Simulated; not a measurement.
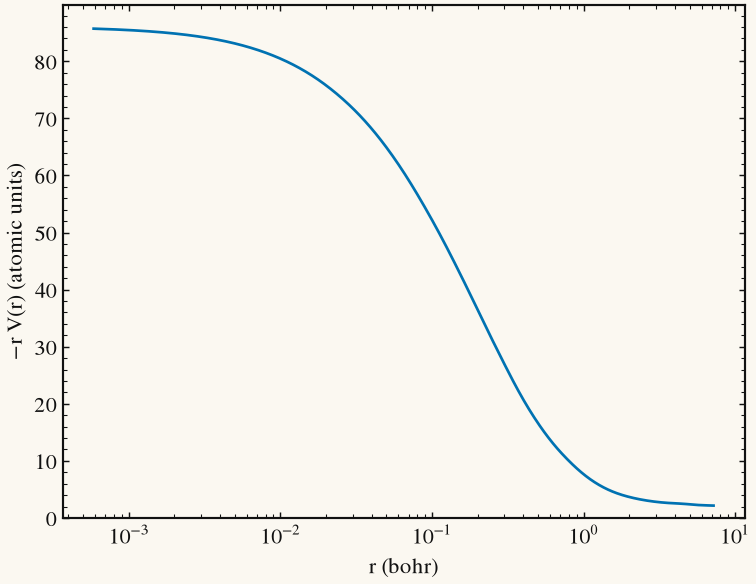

System: the Rn²⁺ ion, configuration [Xe] 4f14 5d10 6s2 6p4. The calculation used the in-house radial solver at this level: scalar-relativistic Kohn-Sham, BLYP, spin-unpolarised, spherical densities, finite nucleus.

```
Z 86
configuration [Hg] 6p4
relativity scalar-relativistic
functional b88,lyp
spin unpolarised
nucleus finite rms 5.6915 fm
c 137.035999084
```

Launched within a batch that task.json describes:
```bash
python run_ks.py task.json out
```

The plot shows the screened charge −r V(r) of the Kohn-Sham potential.

**Describe it and give its main numbers.**

Close to the nucleus it reaches 85.7, near the nuclear charge 86; inside the finite nucleus, left of the plot, it would fall to zero. It falls through 44, midway between the nuclear and the ionic charge, at r = 0.15 bohr, and stands at 2.16 at the end of the plot (r = 7.2 bohr); the net charge is +2. The exact potential would level off one unit above the net charge.

Cost: the run behind this took 0.15 s on one thread (processor not recorded).
